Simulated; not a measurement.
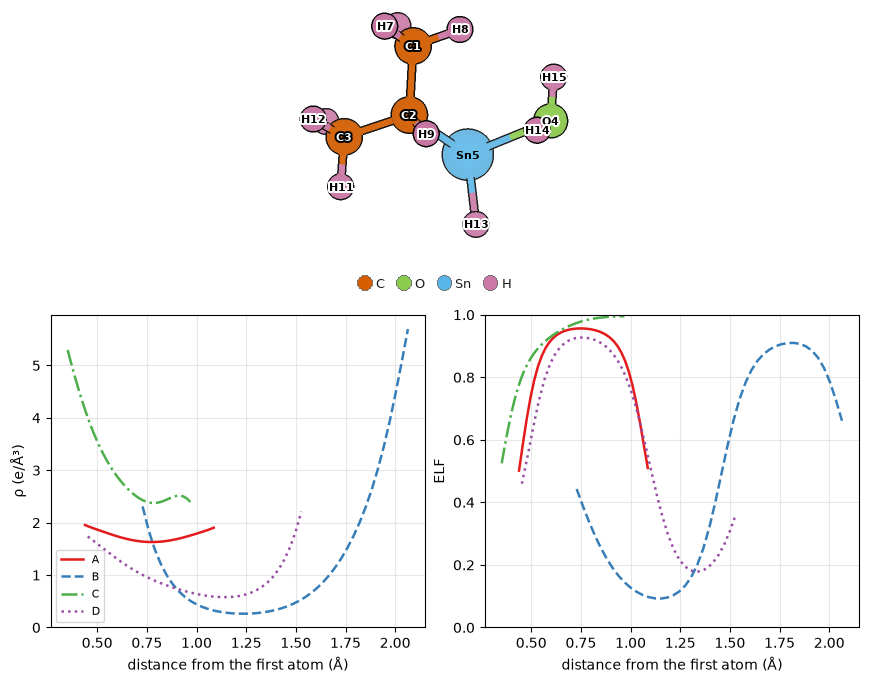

C3H10OSn (SMILES C[CH](C)[SnH-][OH2+]). Electron density and ELF along straight lines between neighbouring atoms. The curves leave out the atomic cores. The structure is drawn too.

Geometry: r2SCAN-D4/def2-SVP; core potentials replace the inner electrons of Sn.

Theory: isolated molecule in a Gaussian basis; Kohn-Sham density functional theory, functional PBE0.

```yaml
atoms:
  - { symbol: C, position_ang: [1.6451, -0.2643, 1.2848] }
  - { symbol: C, position_ang: [0.7441, -1.3522, 1.8595] }
  - { symbol: C, position_ang: [-0.7095, -1.1626, 1.4322] }
  - { symbol: O, position_ang: [3.2845, -2.9593, 2.7082] }
  - { symbol: Sn, position_ang: [1.4141, -3.4197, 1.2293] }
  - { symbol: H, position_ang: [1.6481, -0.2830, 0.1802] }
  - { symbol: H, position_ang: [1.3259, 0.7519, 1.5894] }
  - { symbol: H, position_ang: [2.6977, -0.3728, 1.6071] }
  - { symbol: H, position_ang: [0.7883, -1.3182, 2.9665] }
  - { symbol: H, position_ang: [-0.8234, -1.2395, 0.3351] }
  - { symbol: H, position_ang: [-1.3782, -1.9131, 1.8872] }
  - { symbol: H, position_ang: [-1.0990, -0.1656, 1.7177] }
  - { symbol: H, position_ang: [0.6845, -4.1497, 2.6902] }
  - { symbol: H, position_ang: [2.8867, -2.5056, 3.4676] }
  - { symbol: H, position_ang: [3.8716, -2.3019, 2.3061] }
```

**Which curve belongs to which contact (C–C, C–Sn, O–H and Sn–O)? The first atom named is at distance zero.**

Curve A: C–C (1.52 Å): ρ is about 1.6 e/Å³ halfway; the ELF peaks at about 0.95 between the atoms; localised, covalent bonding. Curve B: Sn–O (2.43 Å): the density is about 0.26 e/Å³ at the midpoint; the ELF is about 0.10 at the midpoint. Curve C: O–H (0.97 Å): ρ is about 3.7 e/Å³ halfway; the ELF climbs to about 1 towards the hydrogen, as it does in any bond to H (a covalent bond by its length). Curve D: C–Sn (2.26 Å): ρ at the midpoint is about 0.58 e/Å³; the ELF peaks at about 0.95 in the valence shell of C, 0.8 Å from its nucleus, and drops to about 0.20 between the two atoms.

The run behind this (15 atoms in its input) took 9 s on 2 threads of Intel Xeon at 2.7 GHz. Command: `dft run input.yaml --threads 2 --pin off --max-ram 4350MiB --events-out events.jsonl --progress --plain --runs-dir runs`. The host was shared, and the program was a development build.
